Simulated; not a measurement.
# Calculations on GeH5F

**1. Relaxation**

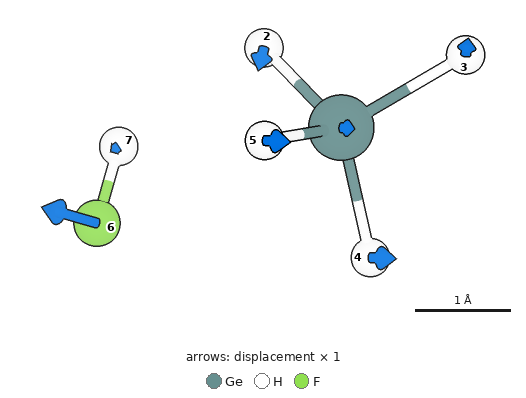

A relaxation of GeH₅F. The starting structure is drawn; blue arrows show the displacements, at their true length. The two geometries are superimposed by the best rigid fit.

The picture is a ball-and-stick view, seen at a tilt.

The run was meant to prepare an end point of a later path (reaction) calculation, from a guessed geometry; whether the relaxed structure still is that end point isn't judged here.

All numbers below come from an electronic-structure code, RKS PBE0-D4/def2-mTZVP.

The input:
```yaml
crystal:
  periodic: [false, false, false]
  atoms:
    - { symbol: Ge, position_ang: [0.211456, 0.0, -0.083979] }
    - { symbol: H, position_ang: [0.181291, 0.0, 1.465675] }
    - { symbol: H, position_ang: [1.693001, 0.0, -0.50559] }
    - { symbol: H, position_ang: [-0.482083, 1.26428, -0.596287] }
    - { symbol: H, position_ang: [-0.482083, -1.26428, -0.596287] }
    - { symbol: F, position_ang: [-2.361864, 0.0, 1.23156] }
    - { symbol: H, position_ang: [-1.646018, 0.0, 1.818009] }
basis:
  gaussian: { orbitals: def2-mTZVP }
hamiltonian:
  xc: pbe0
  dispersion: d4
relax:
  f_tol: 0.03
  max_steps: 50
```

Run as
```bash
dft run input.yaml --threads 1 --pin off --max-ram 2048MiB --backend cpu --events-out ev --progress --plain --runs-dir out
```

**Atoms of which element are displaced furthest, and by how much?**

Fluorine: up to 0.77 Å, against 0.34 Å for hydrogen.

**What did the optimiser do to the structure, and how much energy did it gain?**

F6 moves most after the best rigid fit: 0.77 Å. By element the largest moves are F 0.77 Å, H 0.34 Å, Ge 0.18 Å. Near-neighbour distances that change, for instance: Ge1–H3 1.540 → 1.532 Å, F6–H7 0.925 → 0.930 Å. After 14 accepted moves (16 points after the start) the energy has fallen by 0.082 eV. The largest force component goes from 0.45 to 0.011 eV/Å. The line search rejected the trial steps at points 6, 9 of the run, counted from 0.

**2. Relaxation**

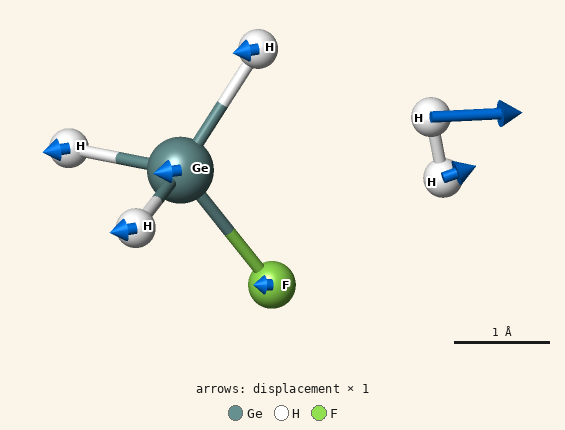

This is a relaxation of GeH$_{5}$F. The starting structure is drawn; blue arrows show the displacements, at their true length. The two geometries are superimposed by the best rigid fit.

The picture is a ball-and-stick view, seen at a tilt.

The run was meant to prepare an end point of a later path (reaction) calculation, from a guessed geometry; whether the relaxed structure still is that end point isn't judged here.

Theory: RKS PBE0-D4/def2-mTZVP.

Input
```yaml
crystal:
  periodic: [false, false, false]
  atoms:
    - { symbol: Ge, position_ang: [-0.428855, 0.0, -0.435594] }
    - { symbol: H, position_ang: [0.134587, -6.0e-06, 2.270301] }
    - { symbol: H, position_ang: [0.915613, 1.0e-06, 0.2971] }
    - { symbol: H, position_ang: [-0.620475, 1.269284, -1.276507] }
    - { symbol: H, position_ang: [-0.620473, -1.269284, -1.276508] }
    - { symbol: F, position_ang: [-1.720763, -1.0e-06, 0.688903] }
    - { symbol: H, position_ang: [-0.545935, 6.0e-06, 2.465404] }
basis:
  gaussian: { orbitals: def2-mTZVP }
hamiltonian:
  xc: pbe0
  dispersion: d4
relax:
  f_tol: 0.03
  max_steps: 50
```

Command:
```bash
dft run input.yaml --threads 1 --pin off --max-ram 2048MiB --backend cpu --events-out ev --progress --plain --runs-dir out
```

Which element moves most?

Hydrogen: up to 1.00 Å, against 0.30 Å for germanium.

What happened in the run?

The energy falls by 0.243 eV in 6 geometry steps. Largest force component: 1.5 eV/Å at the start, 0.017 eV/Å at the end. The atom that moves furthest after the best rigid fit is H2 (1.00 Å). Largest moves by element: H 1.00 Å, Ge 0.30 Å, F 0.21 Å. Near-neighbour distances that change, for instance: H2–H7 0.708 → 0.745 Å, Ge1–F6 1.713 → 1.747 Å. Bond angles that change, for instance: H3–Ge1–F6 110.4° → 106.4°.

**3. Path**

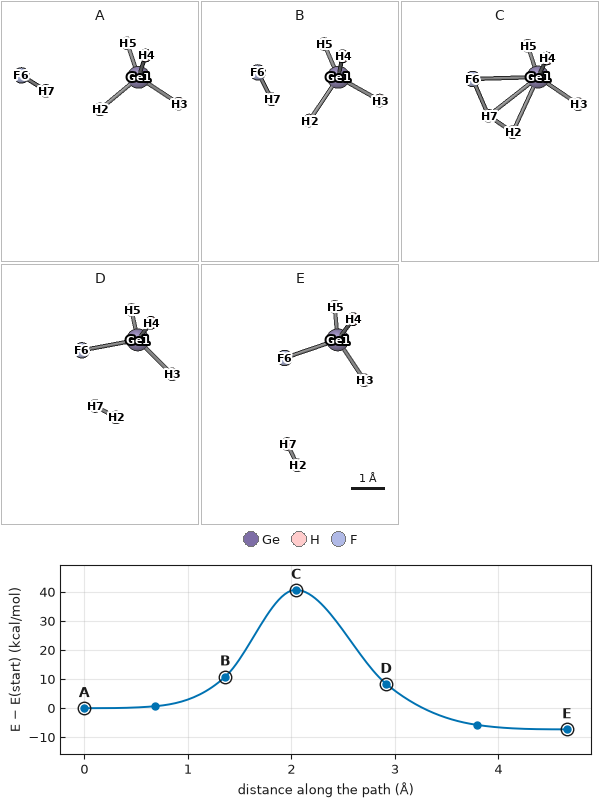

A nudged-elastic-band calculation for GeH5F. Images are numbered from 0 (start) to 6 (end). Frames A to E are images 0, 2, 3, 4, 6. A ball-and-stick model, seen at a tilt.

These are results of RKS PBE0-D4/def2-mTZVP, not measurements.

Input file:
```yaml
crystal:
  periodic: [false, false, false]
  atoms:
    - { symbol: Ge, position_ang: [0.316923, 3.1e-05, -0.228969] }
    - { symbol: H, position_ang: [-0.040496, 0.000132, 1.276764] }
    - { symbol: H, position_ang: [1.844963, -5.6e-05, -0.339956] }
    - { symbol: H, position_ang: [-0.27638, 1.260155, -0.866421] }
    - { symbol: H, position_ang: [-0.276537, -1.260074, -0.866314] }
    - { symbol: F, position_ang: [-2.690235, 1.4e-05, 1.921739] }
    - { symbol: H, position_ang: [-1.764539, -0.000202, 1.836257] }
basis:
  gaussian: { orbitals: def2-mTZVP }
hamiltonian:
  xc: pbe0
  dispersion: d4
neb:
  order_check: false
  images: 5
  f_tol: 0.05
  max_iterations: 60
  final_atoms:
    - { symbol: Ge, position_ang: [-0.28721318, 1.6e-05, -0.72929903] }
    - { symbol: H, position_ang: [-0.28255194, -5.252e-05, 3.33051843] }
    - { symbol: H, position_ang: [0.91282241, -2.986e-05, 0.22463089] }
    - { symbol: H, position_ang: [-0.35876548, 1.27465751, -1.57914861] }
    - { symbol: H, position_ang: [-0.3588296, -1.27459749, -1.57918754] }
    - { symbol: F, position_ang: [-1.71676942, 3.614e-05, 0.2752931] }
    - { symbol: H, position_ang: [-0.79499379, -2.979e-05, 2.79029276] }
  initial_path:
    images:
      - { positions_ang: [[0.316923, 3.1e-05, -0.228969], [-0.040496, 0.000132, 1.276764], [1.844963, -5.6e-05, -0.339956], [-0.27638, 1.260155, -0.866421], [-0.276537, -1.260074, -0.866314], [-2.690235, 1.4e-05, 1.921739], [-1.764539, -0.000202, 1.836257]] }
      - { positions_ang: [[0.21799348, 1.9e-05, -0.14517053], [-0.05388796, 8.521e-05, 1.49109278], [1.73232977, -4.541e-05, -0.36513732], [-0.41139754, 1.26170533, -0.75487208], [-0.41151374, -1.26164734, -0.75480285], [-2.42327064, 1.594e-05, 1.46321099], [-1.53655437, -0.00013273, 1.79877901]] }
      - { positions_ang: [[0.11906395, 7.01e-06, -0.06137206], [-0.06727992, 3.842e-05, 1.70542156], [1.61969654, -3.482e-05, -0.39031864], [-0.54641508, 1.26325566, -0.64332315], [-0.54649047, -1.26322067, -0.6432917], [-2.15630627, 1.787e-05, 1.00468298], [-1.30856974, -6.347e-05, 1.76130102]] }
      - { positions_ang: [[0.02013443, -4.99e-06, 0.02242641], [-0.08067189, -8.36e-06, 1.91975034], [1.50706331, -2.423e-05, -0.41549996], [-0.68143262, 1.26480599, -0.53177423], [-0.68146721, -1.26479401, -0.53178056], [-1.88934191, 1.981e-05, 0.54615497], [-1.08058511, 5.8e-06, 1.72382303]] }
      - { positions_ang: [[-0.08231477, 2.01e-06, -0.22814874], [-0.14796524, -2.308e-05, 2.39000637], [1.30898301, -2.611e-05, -0.20212301], [-0.57387691, 1.26808983, -0.88089902], [-0.57392134, -1.26806184, -0.88091622], [-1.83181775, 2.525e-05, 0.45586768], [-0.98538801, -6.06e-06, 2.07931294]] }
      - { positions_ang: [[-0.18476398, 9.0e-06, -0.47872388], [-0.21525859, -3.78e-05, 2.8602624], [1.11090271, -2.798e-05, 0.01125394], [-0.46632119, 1.27137367, -1.23002381], [-0.46637547, -1.27132966, -1.23005188], [-1.77429358, 3.07e-05, 0.36558039], [-0.8901909, -1.793e-05, 2.43480285]] }
      - { positions_ang: [[-0.28721318, 1.6e-05, -0.72929903], [-0.28255194, -5.252e-05, 3.33051843], [0.91282241, -2.986e-05, 0.22463089], [-0.35876548, 1.27465751, -1.57914861], [-0.3588296, -1.27459749, -1.57918754], [-1.71676942, 3.614e-05, 0.2752931], [-0.79499379, -2.979e-05, 2.79029276]] }
```

Run as
```bash
dft run input.yaml --threads 1 --pin off --max-ram 2048MiB --backend cpu --events-out ev --progress --plain --runs-dir out
```

Q: Read off the barrier and say what moves.

A: The highest point, image 3, lies 40.7 kcal/mol above the start and 48.0 kcal/mol above the end; the end is at −7.3 kcal/mol relative to the start. Breaking: F6–H7 (0.93 → 1.26 at the top → 2.68 Å), Ge1–H2 (1.55 → 1.87 at the top → 4.06 Å). Forming: Ge1–F6 (3.70 → 2.06 at the top → 1.75 Å), H2–H7 (1.81 → 0.93 at the top → 0.74 Å). The band converged in 11 iterations. The largest component of the band force went from 5.7 to 0.036 eV/Å. The climbing image converged on the top of the path. Its vibrational analysis gives 2 imaginary modes over 30i cm⁻¹, so it isn't confirmed as a transition state.

Wall-clock times: PBE0-D4/def2-mTZVP relaxation (2 runs, 7 atoms), 16 to 35 s each; PBE0-D4/def2-mTZVP vibrational analysis, 61 s; PBE0-D4/def2-mTZVP path search (7 atoms), 1.9 min. They ran on one thread of Intel Xeon at 2.7 GHz. This isn't a like-for-like benchmark. The hosts were shared with other jobs. The program was a development build.
